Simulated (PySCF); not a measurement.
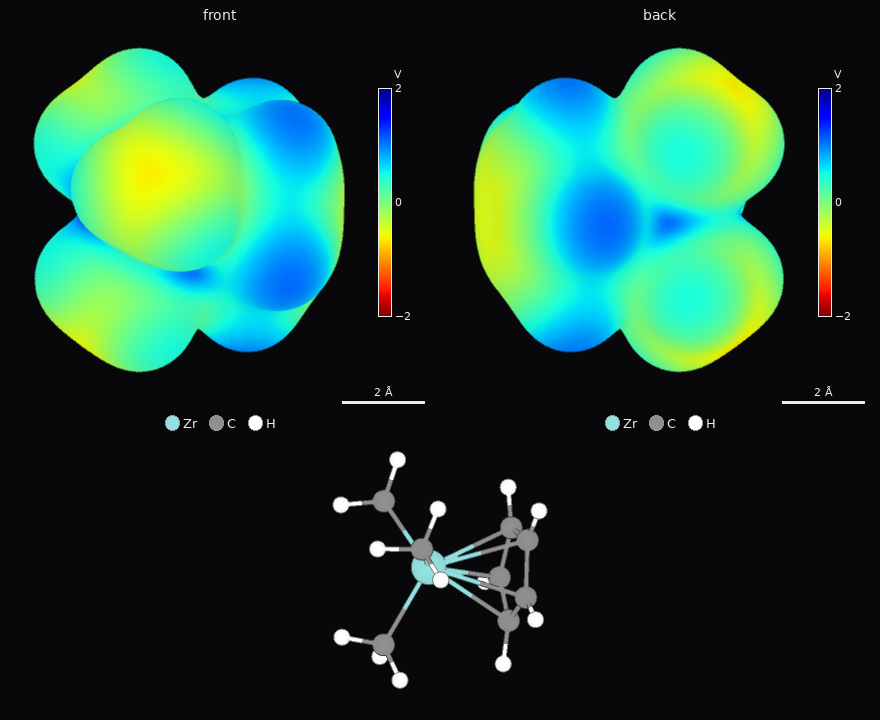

*C₈H₁₄Zr (ZrCpMe3). The molecular electrostatic potential painted on the density surface at 0.002 e/bohr³, seen from the front and from behind; the colour scale runs from red (negative) to blue (positive). The bare structure is drawn below in the same view.*

Geometry: PBE0-D3(BJ)/def2-SVP; core potentials replace the inner electrons of Zr.

All numbers below come from B3LYP/def2-SVPD, SCF density, gas phase, scalar-relativistic core potentials on the heavy atoms (PySCF 2.14.0).

The calculation's input:

```
{"job": {"kind": "uv", "xc": "B3LYP", "basis": "def2-SVPD", "ip": false, "nstates": 10}, "charge": 0, "multiplicity": 1}
Zr    -0.001324     0.002546    -0.448576
C      0.673647    -1.010953     1.754701
C     -0.741835    -0.994634     1.744474
C     -1.157157     0.359431     1.758706
C     -0.001653     1.175067     1.781150
C      1.133454     0.326928     1.778677
H      1.301783    -1.901567     1.725326
H     -1.394725    -1.865335     1.727666
H     -2.186872     0.716082     1.740246
H      0.009178     2.264359     1.789096
H      2.174507     0.645859     1.790331
C      2.075359     0.022556    -1.260872
H      2.618498     0.964265    -1.064406
H      1.958114    -0.060839    -2.361457
H      2.725189    -0.809008    -0.938047
C     -1.024389     1.804159    -1.273907
H     -2.088280     1.900269    -0.995383
H     -0.982699     1.686018    -2.376475
H     -0.530086     2.761118    -1.030992
C     -1.040839    -1.771122    -1.314589
H     -2.111434    -1.847088    -1.055816
H     -0.571305    -2.741847    -1.077135
H     -0.979890    -1.636602    -2.414459
```

Command:

```sh
OMP_NUM_THREADS=1 python probes_run.py task.json out
```

Question: Which sites attract a positive test charge, and which a negative one?

Answer: A positive charge is drawn to the negative regions and a negative charge to the positive ones. The most negative region (about −0.6 V) lies over C12, C16 and C20, the most positive (about +1.6 V) over Zr1.

Question: What dipole moment does the calculation give?

Answer: Its dipole moment is 1.03 D.

Run time: the TDDFT B3LYP/def2-SVPD run behind this (23 atoms in its input) took 2.6 min (wall time) on one thread of Arm Neoverse V1, with a peak memory of 1.5 GiB. The host was shared, so the time is rough.
